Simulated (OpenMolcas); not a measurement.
# One shape, several levels: doublet CH4BN+

We compute a comparison of 5 runs (U-revPBE/def2-TZVP, UM06-L/def2-TZVP, UPBE/def2-TZVP, UPBE0/def2-TZVP, ROMP2/def2-TZVP) of doublet CH4BN+. 

Program for the calculation: OpenMolcas 26.06.

1 further run of the same task is left out (it didn't finish).

## 1. Starting point

CH4BN+ has 7 atoms, charge +1, and is taken as a doublet. As SMILES of the parent species, `B1CN1`. The shape is that of a GFN2-xTB optimisation. That shape belongs to the parent species and isn't relaxed for this state.

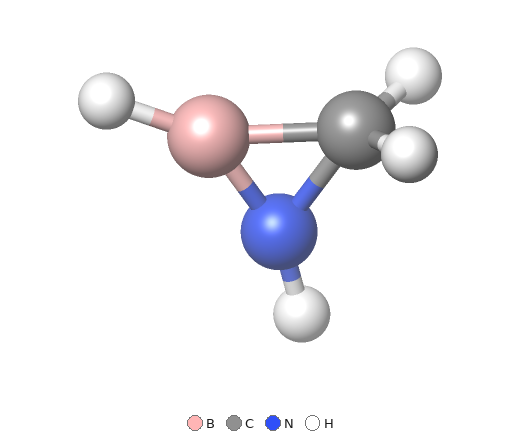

The structure, seen from a chosen angle (boron pink, carbon grey, nitrogen blue, hydrogen white).

## 2. The energy at U-revPBE/def2-TZVP (run 1)

job.input

```
* CH4BN Kohn-Sham DFT

&gateway
 baslib=$CurrDir
 coord
 7
 angstrom
 B       -0.809240      -0.393500      -0.371710
 C        0.139690       0.712950       0.165900
 N        0.426620      -0.712960       0.048980
 H       -1.783620      -0.820210      -0.809050
 H        0.714220       1.368880      -0.485570
 H        0.078850       1.104540       1.179190
 H        1.233490      -1.259700       0.272260
 basis=def2-TZVP
 group=NoSym

&seward
 gridinput
 Grid=UltraFine
 End of Grid

&scf
 uhf
 charge=1
 spin=2
 ksdft=revPBE
 thresholds=1e-10 1e-07 1e-07 1e-05
 prorbitals=1 1
```

The basis set def2-TZVP is read from a file made from the Basis Set Exchange's data (not shown).

On the command line:

```sh
$ export MOLCAS_MEM=1860
$ pymolcas job.input > job.log
```

What it wrote:

```text
--- Start Module: gateway ---
[...]
--- Stop Module: gateway /rc=_RC_ALL_IS_WELL_ ---
--- Start Module: seward ---
[...]
      Basis functions          117
--- Stop Module: seward /rc=_RC_ALL_IS_WELL_ ---
[...]
--- Start Module: scf ---
[...]
       Convergence after  23 Iterations
[...]
::    Total KS-DFT energy                            -119.7212904786
[...]
      Total spin, S                                     0.5019455618
[...]
      Total electronic charge=   21.000000
      Total            charge=    1.000000
[...]
      Dipole Moment (debye):
      Origin of the operator (angstrom)=   -0.0247   -0.1307   -0.0306
                   X=  1.5049E+00               Y= -1.3269E-01               Z=  5.5339E-01           Total=  1.6089E+00
      Center of Charge (angstrom)
[...]
--- Stop Module: scf /rc=_RC_ALL_IS_WELL_ ---
[...]
```

It took 73 s on 1 thread of Intel Xeon 6975P-C (Granite Rapids), shared host; peak memory 0.72 GiB.

## 3. The energy at UM06-L/def2-TZVP (run 2)

mol.input

```
* CH4BN Kohn-Sham DFT
>>> EXPORT MOLCAS_PRINT=2

&gateway
 baslib=$CurrDir
 coord
 7
 angstrom
 B       -0.809240      -0.393500      -0.371710
 C        0.139690       0.712950       0.165900
 N        0.426620      -0.712960       0.048980
 H       -1.783620      -0.820210      -0.809050
 H        0.714220       1.368880      -0.485570
 H        0.078850       1.104540       1.179190
 H        1.233490      -1.259700       0.272260
 basis=def2-TZVP
 group=NoSym

&seward
 gridinput
 Grid=UltraFine
 End of Grid

&scf
 uhf
 charge=1
 spin=2
 ksdft=M06L
 thresholds=1e-10 1e-07 1e-07 1e-05
 prorbitals=1 1
```

The basis set def2-TZVP is read from a file made from the Basis Set Exchange's data (not shown).

On the command line:

```sh
$ export MOLCAS_MEM=1860
$ pymolcas mol.input > mol.log
```

What it wrote:

```text
--- Start Module: gateway ---
[...]
--- Stop Module: gateway /rc=_RC_ALL_IS_WELL_ ---
--- Start Module: seward ---
[...]
      Basis functions          117
--- Stop Module: seward /rc=_RC_ALL_IS_WELL_ ---
[...]
--- Start Module: scf ---
[...]
       Convergence after  21 Iterations
[...]
::    Total KS-DFT energy                            -119.7447937081
[...]
      Total spin, S                                     0.5030612181
[...]
      Total electronic charge=   21.000000
      Total            charge=    1.000000
[...]
      Dipole Moment (debye):
      Origin of the operator (angstrom)=   -0.0247   -0.1307   -0.0306
                   X=  1.5833E+00               Y= -2.5479E-01               Z=  5.6393E-01           Total=  1.6999E+00
      Center of Charge (angstrom)
[...]
--- Stop Module: scf /rc=_RC_ALL_IS_WELL_ ---
[...]
```

It took 1.7 min on 1 thread of Intel Xeon 6975P-C (Granite Rapids), shared host; peak memory 0.72 GiB.

Runs 3 to 4 aren't shown in full; the table further down has their settings and results.

## 4. A single-point energy at ROMP2/def2-TZVP (run 5)

job.input

```
&GATEWAY
 BASLIB=$CurrDir
 COORD
 7
 bohr
 B     -1.52924197    -0.74360723    -0.70243010
 C      0.26397584     1.34728024     0.31350556
 N      0.80619496    -1.34729914     0.09255879
 H     -3.37055331    -1.54997226    -1.52888292
 H      1.34968019     2.58680830    -0.91759431
 H      0.14900490     2.08727809     2.22834615
 H      2.33095828    -2.38048800     0.51449683
 BASIS=def2-TZVP
 GROUP=NoSym

&SEWARD

&SCF
 UHF
 CHARGE=1
 SPIN=2
 THRESHOLDS=1e-10 1e-07 1e-07 1e-05
 PRORBITALS=1

&RASSCF
 FILEORB=$Project.UnaOrb
 SPIN=2
 NACTEL=1 0 0
 INACTIVE=10
 RAS2=1
 OUTORBITALS=Canonical
 ORBLISTING=Nothing

&CASPT2
 IPEA=0.0
 FROZEN=3
```

The basis set def2-TZVP is read from a file made from the Basis Set Exchange's data (not shown).

On the command line:

```sh
$ export MOLCAS_MEM=1860
$ pymolcas job.input > job.log
```

What it wrote:

```text
--- Start Module: gateway ---
[...]
--- Stop Module: gateway /rc=_RC_ALL_IS_WELL_ ---
[...]
      Basis functions          117
[...]
       Convergence after  26 Iterations
[...]
::    Total SCF energy                               -119.0120483889
[...]
      Total spin, S                                     0.5081840259
[...]
--- Start Module: rasscf ---
[...]
      Number of active orbitals                  1
[...]
      Spin quantum number                      0.5
[...]
      Active orbitals                            1
[...]
      Number of CSFs                             1
[...]
      Number of root(s) required                 1
[...]
      Convergence after  9 iterations
[...]
      printout of CI-coefficients larger than  0.05 for root  1
      energy=    -119.005867
      conf/sym  1     Coeff  Weight
             1  u   1.00000 1.00000
      Natural orbitals and occupation numbers for root  1
      sym 1:   1.000000
      ************************************************************************************************************************
      *                                                    Final results                                                     *
[...]
::    RASSCF root number  1 Total energy:   -119.00586736
[...]
      Total electronic charge=   21.000000
      Total            charge=    1.000000
[...]
      Dipole Moment (debye):
      Origin of the operator (angstrom)=   -0.0247   -0.1307   -0.0306
                   X=  1.3324E+00               Y= -9.0857E-01               Z=  3.6508E-01           Total=  1.6535E+00
      Center of Charge (angstrom)
[...]
--- Stop Module: rasscf /rc=_RC_ALL_IS_WELL_ ---
[...]
--- Start Module: caspt2 ---
[...]
      E2 (Variational):          -0.4182022237
      Total energy:            -119.4240695812
[...]
      Reference weight:           0.88216
[...]
::    CASPT2 Root  1     Total energy:   -119.42406958
[...]
```

Wall time 32 s (1 thread of Intel Xeon 6975P-C (Granite Rapids), shared host); peak memory 0.72 GiB.

## 5. All runs side by side

```tsv
run	level	integration grid	frozen core orbitals	energy (Eh)	HOMO energy (eV)	LUMO energy (eV)	⟨S²⟩	wall time
1	U-revPBE/def2-TZVP	UltraFine	–	-119.721290	-14.17	-13.72	0.754	73 s
2	UM06-L/def2-TZVP	UltraFine	–	-119.744794	-14.40	-13.45	0.756	1.7 min
3	UPBE/def2-TZVP	UltraFine	–	-119.588836	-14.21	-13.81	0.754	74 s
4	UPBE0/def2-TZVP	UltraFine	–	-119.603131	-15.56	-12.51	0.757	72 s
5	ROMP2/def2-TZVP	–	3	-119.424070	–	–	–	32 s
```

## 6. What came out

```
           quantity          value
run 5: total energy  -119.42407 Eh
```

What this shows: Totals of different functionals can't be ranked against each other. All runs together took 5.9 min, the longest 1.7 min.
